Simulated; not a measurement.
# C4H9ClSi (SMILES C=C[Si](C)(C)Cl): what the fields show

Input

```
crystal:
  periodic: [false, false, false]
  atoms:
    - symbol: C
      position_ang: [1.198233, 2.076867, -1.277034]
    - symbol: C
      position_ang: [0.270267, 1.160479, -1.575730]
    - symbol: C
      position_ang: [1.080531, -0.457323, 0.925872]
    - symbol: C
      position_ang: [0.151899, -1.913086, -1.651001]
    - symbol: Cl
      position_ang: [-2.006738, -0.335952, 0.078175]
    - symbol: Si
      position_ang: [-0.020617, -0.390516, -0.581282]
    - symbol: H
      position_ang: [1.350563, 2.974090, -1.887576]
    - symbol: H
      position_ang: [1.852466, 1.977871, -0.403292]
    - symbol: H
      position_ang: [-0.354965, 1.328057, -2.463309]
    - symbol: H
      position_ang: [0.848782, -1.351382, 1.524271]
    - symbol: H
      position_ang: [2.141977, -0.505471, 0.634853]
    - symbol: H
      position_ang: [0.932129, 0.426441, 1.564340]
    - symbol: H
      position_ang: [1.182728, -2.000515, -2.029893]
    - symbol: H
      position_ang: [-0.088441, -2.822576, -1.079515]
    - symbol: H
      position_ang: [-0.529035, -1.862759, -2.514115]
basis:
  gaussian:
    orbitals: def2-SVPD
total_charge: 0
hamiltonian:
  xc: pbe0
output: {forces: true, orbitals: {seedname: orbitals}}
```

Launched as:

```sh
dft run input.yaml --threads 2 --pin off --max-ram 5220MiB --events-out events.jsonl --progress --plain --runs-dir runs
```

Geometry: PBE0-D3(BJ)/def2-SVP.

Theory: isolated molecule in a Gaussian basis; Kohn-Sham density functional theory, functional PBE0.

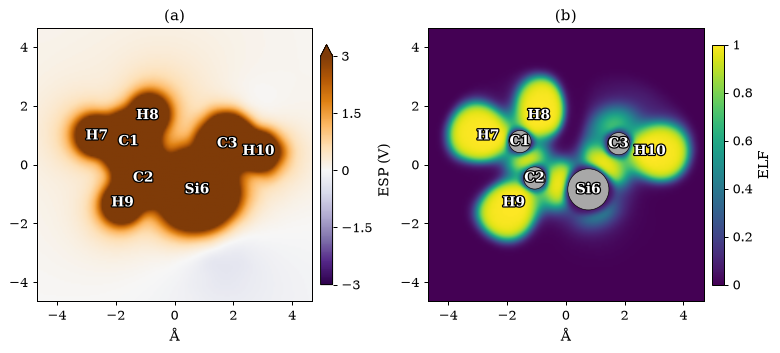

Figure 1. (a) molecular electrostatic potential; (b) ELF on the plane of atoms C1, C2 and H9. Grey discs cover the atomic cores in the ELF map.

What does the map show?

- The section cuts through C, Si and H sites.
- C–C (1.34 Å): the ELF peaks at about 0.90 between the atoms; a short, multiple covalent bond.
- C–Si (1.87 Å): the ELF peaks at about 1 between the atoms; a shared electron pair.
- C–H (1.10 Å): the ELF climbs to about 1 towards the hydrogen, as it does in any bond to H (an ordinary covalent bond to hydrogen).
- In this plane, outside the dense part of the molecule, the potential is most negative (−0.4 V) near C4, which lies off the plane.

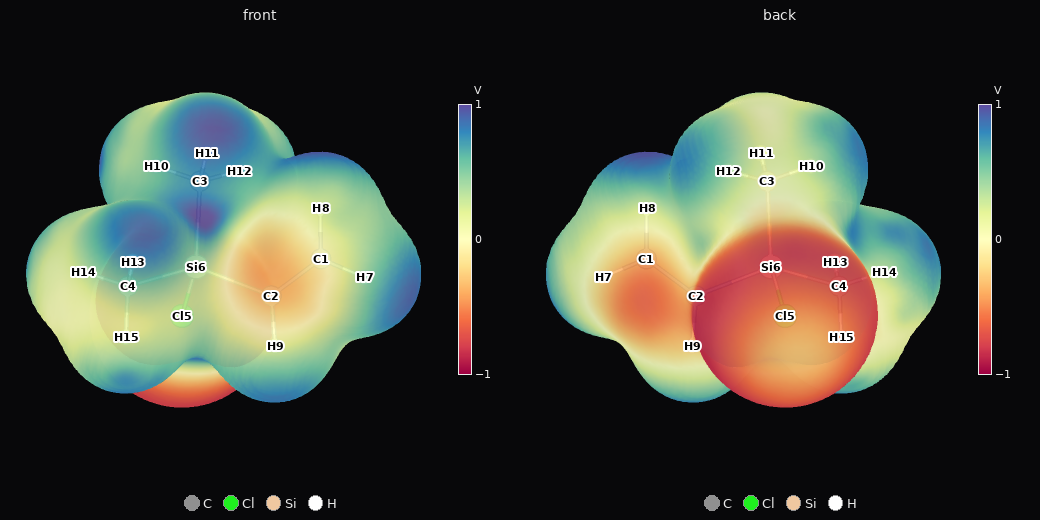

Figure 2. The electrostatic potential painted on the density surface at 0.002 e/bohr³, seen from the front and from behind; the colour scale runs from red (negative) to blue (positive).

Which sites attract a positive test charge, and which a negative one?

A positive charge is drawn to the negative regions and a negative charge to the positive ones. The most negative region (about −0.9 V) lies over Cl5, the most positive (about +1.0 V) over Si6, H7, H8 and H11.

What dipole moment does the calculation give?

Its dipole moment is 2.43 D.

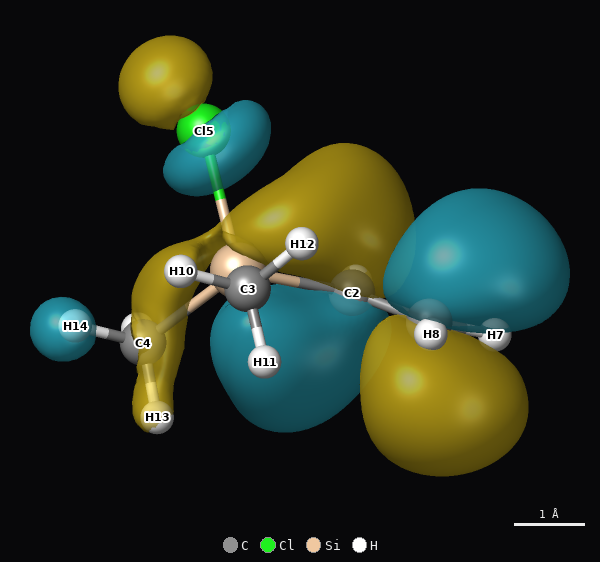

Figure 3. One frontier orbital at ±0.06 Å⁻³ᐟ² (yellow and cyan are the two phases), seen from one side.

Which orbital is it: HOMO or LUMO?

The LUMO, at −0.68 eV. It lies mainly on C1 (about 35 %), C2 (about 30 %) and Si6 (about 10 %); π-antibonding (π*) across C1–C2.

Run time: the run behind this (15 atoms in its input) took 19 s (wall time) on 2 threads of AMD EPYC (Zen 3). The host was shared, so the time is rough. The program was a development build.
